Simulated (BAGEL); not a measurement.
# HF/6-31G(d) (density fitting with cc-pvqz-jkfit, spherical functions) run of C3H2F4 (SMILES F/C=C/C(F)(F)F)

What is the energy change on altering one bond length of C3H2F4 at HF/6-31G* (density fitting with cc-pvqz-jkfit, spherical functions)? 

The calculation is run with BAGEL 1.2.2.

### Step 1. The system as given

C3H2F4: 9 atoms, total charge 0, spin state singlet. SMILES: `F/C=C/C(F)(F)F`. The shape is that of a PBE0-D4/def2-TZVP optimisation.

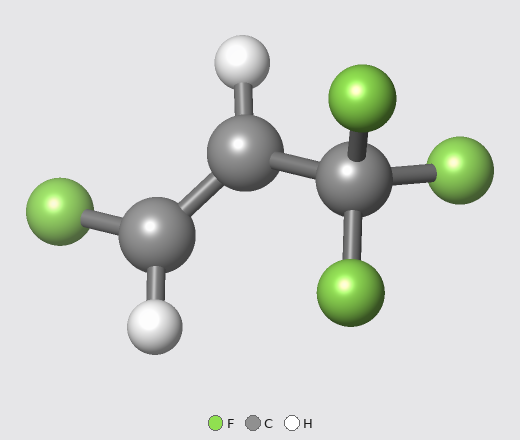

Viewed from a chosen angle; fluorine green, carbon grey, hydrogen white.

### Step 2. The energy at HF/6-31G(d) (density fitting with cc-pvqz-jkfit, spherical functions)

File hf.json:

```json
{ "bagel": [

{
  "title": "molecule",
  "basis": "6-31gs.json",
  "df_basis": "cc-pvqz-jkfit",
  "angstrom": true,
  "geometry": [
    { "atom": "F", "xyz": [    0.590290,   -2.058840,    1.419150 ] },
    { "atom": "C", "xyz": [    0.552520,   -1.156780,    0.448730 ] },
    { "atom": "C", "xyz": [   -0.245360,   -0.108770,    0.511630 ] },
    { "atom": "C", "xyz": [   -0.289000,    0.902920,   -0.574830 ] },
    { "atom": "F", "xyz": [   -1.519290,    1.000270,   -1.099280 ] },
    { "atom": "F", "xyz": [    0.030820,    2.122030,   -0.117010 ] },
    { "atom": "F", "xyz": [    0.551000,    0.620850,   -1.578300 ] },
    { "atom": "H", "xyz": [    1.230340,   -1.380110,   -0.366320 ] },
    { "atom": "H", "xyz": [   -0.901340,    0.058430,    1.356220 ] }
  ]
},
{ "title": "hf", "charge": 0 },
{ "title": "print", "file": "orbitals.molden", "orbitals": true }

]}
```

The basis set 6-31G* is read from a file made from the Basis Set Exchange's data (not shown).

Started as:

```
$ BAGEL_NUM_THREADS=1 BAGEL hf.json > hf.out
```

The program printed:

```text
* using 1 threads per process

  ===============================================================
  ===============================================================

  *** Geometry ***

  { "atom" : "F", "xyz" : [      1.115486,     -3.890644,      2.681805 ] },
  { "atom" : "C", "xyz" : [      1.044111,     -2.185997,      0.847977 ] },
  { "atom" : "C", "xyz" : [     -0.463663,     -0.205546,      0.966841 ] },
  { "atom" : "C", "xyz" : [     -0.546131,      1.706272,     -1.086271 ] },
  { "atom" : "F", "xyz" : [     -2.871042,      1.890236,     -2.077338 ] },
  { "atom" : "F", "xyz" : [      0.058241,      4.010056,     -0.221117 ] },
  { "atom" : "F", "xyz" : [      1.041239,      1.173236,     -2.982555 ] },
  { "atom" : "H", "xyz" : [      2.325006,     -2.608030,     -0.692244 ] },
  { "atom" : "H", "xyz" : [     -1.703286,      0.110417,      2.562884 ] },

  Number of auxiliary basis functions:      844

  Since a DF basis is specified, we compute 2- and 3-index integrals:
    o Being stored without compression. Storage requirement is 0.070 GB

  Number of basis functions:      102
  Number of electrons      :       56

    * METHOD: MOLECULE                             1.81

  *** RHF ***

  === Nuclear Repulsion ===
   319.6507434587

      * DIIS with orbital gradients will be used.

  === RHF iteration (6-31gs.json) ===
      0       -512.17914183          0.02127554           0.35
      1       -512.39110635          0.01360002           0.43
      2       -512.49632224          0.00147507           0.37
      3       -512.49841788          0.00044267           0.35
      4       -512.49861069          0.00012188           0.45
      5       -512.49862802          0.00003314           0.37
      6       -512.49863000          0.00001492           0.38
      7       -512.49863032          0.00000396           0.43
      8       -512.49863035          0.00000190           0.29
      9       -512.49863035          0.00000068           0.35
     10       -512.49863035          0.00000030           0.28
     11       -512.49863035          0.00000009           0.37
     12       -512.49863035          0.00000003           0.25
     13       -512.49863035          0.00000001           0.40
     14       -512.49863035          0.00000000           0.30
    * SCF iteration converged.

    * Permanent dipole moment:
           (   -0.174285,     0.407666,    -0.190445) a.u.

    * METHOD: HF                                   6.15

    * METHOD: PRINT                                0.07

  ===============================================================
```

Run time: 9 s. Hardware: 1 thread of AMD EPYC 7R43 (Zen 3), shared host; peak memory 0.23 GiB.

### Step 3. The distorted shape

File input.json:

```json
{ "bagel" : [

{
  "title" : "molecule",
  "basis" : "6-31gs.json",
  "df_basis" : "cc-pvqz-jkfit",
  "angstrom" : "true",
  "geometry" : [
    { "atom" : "F", "xyz" : [    0.251385,   -1.947177,    1.826669 ] },
    { "atom" : "C", "xyz" : [    0.213615,   -1.045117,    0.856249 ] },
    { "atom" : "C", "xyz" : [   -0.584265,    0.002893,    0.919149 ] },
    { "atom" : "C", "xyz" : [   -0.627905,    1.014583,   -0.167311 ] },
    { "atom" : "F", "xyz" : [   -1.858195,    1.111933,   -0.691761 ] },
    { "atom" : "F", "xyz" : [   -0.308085,    2.233693,    0.290509 ] },
    { "atom" : "F", "xyz" : [    0.212095,    0.732513,   -1.170781 ] },
    { "atom" : "H", "xyz" : [    1.230340,   -1.380110,   -0.366320 ] },
    { "atom" : "H", "xyz" : [   -1.240245,    0.170093,    1.763739 ] }
  ]
},
{ "title" : "hf" },
{ "title" : "print", "file" : "orbitals.molden", "orbitals" : "true" }

]}
```

The basis set 6-31G* is read from a file made from the Basis Set Exchange's data (not shown).

Started as:

```
$ BAGEL_NUM_THREADS=1 BAGEL input.json > input.out
```

The program printed:

```text
* using 1 threads per process

  ===============================================================
  ===============================================================

  *** Geometry ***

  { "atom" : "F", "xyz" : [      0.475049,     -3.679631,      3.451904 ] },
  { "atom" : "C", "xyz" : [      0.403674,     -1.974985,      1.618076 ] },
  { "atom" : "C", "xyz" : [     -1.104101,      0.005467,      1.736940 ] },
  { "atom" : "C", "xyz" : [     -1.186568,      1.917284,     -0.316172 ] },
  { "atom" : "F", "xyz" : [     -3.511480,      2.101249,     -1.307239 ] },
  { "atom" : "F", "xyz" : [     -0.582196,      4.221068,      0.548982 ] },
  { "atom" : "F", "xyz" : [      0.400801,      1.384249,     -2.212455 ] },
  { "atom" : "H", "xyz" : [      2.325006,     -2.608030,     -0.692244 ] },
  { "atom" : "H", "xyz" : [     -2.343723,      0.321429,      3.332984 ] },

  Number of auxiliary basis functions:      844

  Since a DF basis is specified, we compute 2- and 3-index integrals:
    o Being stored without compression. Storage requirement is 0.070 GB

  Number of basis functions:      102
  Number of electrons      :       56

    * METHOD: MOLECULE                             0.95

  *** RHF ***

  === Nuclear Repulsion ===
   317.6229419499

      * DIIS with orbital gradients will be used.

  === RHF iteration (6-31gs.json) ===
      0       -512.07617007          0.02124066           0.23
      1       -512.29230628          0.01364676           0.21
      2       -512.39946463          0.00156785           0.21
      3       -512.40209074          0.00048031           0.26
      4       -512.40236279          0.00016372           0.23
      5       -512.40240127          0.00005215           0.21
      6       -512.40240668          0.00002731           0.22
      7       -512.40240789          0.00000587           0.21
      8       -512.40240795          0.00000258           0.20
      9       -512.40240796          0.00000098           0.20
     10       -512.40240796          0.00000037           0.23
     11       -512.40240796          0.00000012           0.20
     12       -512.40240796          0.00000004           0.20
     13       -512.40240796          0.00000002           0.20
     14       -512.40240796          0.00000000           0.20
    * SCF iteration converged.

    * Permanent dipole moment:
           (   -0.149324,     0.402119,    -0.223517) a.u.

    * METHOD: HF                                   3.63

    * METHOD: PRINT                                0.04

  ===============================================================
```

Run time: 5.1 s. Hardware: 1 thread of AMD EPYC 7R43 (Zen 3), shared host; peak memory 0.23 GiB.

### Step 4. What came out

At HF/6-31G* (density fitting with cc-pvqz-jkfit, spherical functions):

| quantity | value |
| --- | --- |
| first shape: total energy | -512.49863 Eh |
| first shape: dipole moment | 1.23 D |
| first shape: HOMO energy | -11.30 eV |
| first shape: LUMO energy | 3.95 eV |
| first shape: HOMO–LUMO gap | 15.24 eV |
| distorted shape: total energy | -512.40241 Eh |
| distorted shape: dipole moment | 1.23 D |
| distorted shape: HOMO energy | -11.41 eV |
| distorted shape: LUMO energy | 2.96 eV |
| distorted shape: HOMO–LUMO gap | 14.37 eV |
| energy change with the C2–H8 bond stretched from 1.083 to 1.625 Å | 2.618 eV |

What this shows: With the C2–H8 bond stretched from 1.083 to 1.625 Å the energy rises by 2.62 eV (60 kcal/mol). The first shape isn't relaxed at this level, so the change isn't measured from a minimum.
